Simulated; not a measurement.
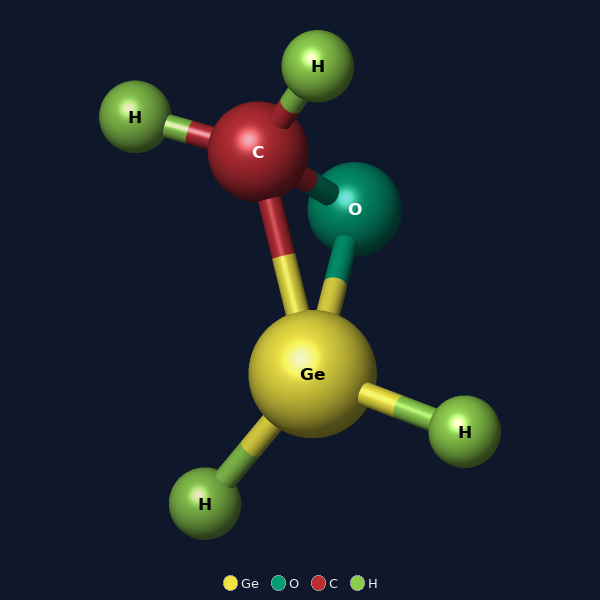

The geometry was computed by an optimisation with PBE0-D4/def2-TZVP. Level of theory: RKS PBE0-D4/def2-TZVP.

Predict the main results.

The species is CH₄GeO.
- dipole moment: 2.23 D
- harmonic zero-point energy: 118.8 kJ/mol
- dispersion correction: −8.3 kJ/mol

A run of the PBE0-D4/def2-TZVP vibrational analysis behind this (7 atoms in its input) took 44 s on 4 threads of Arm Neoverse V1. The host was shared, so the time is rough. The program was a development build.
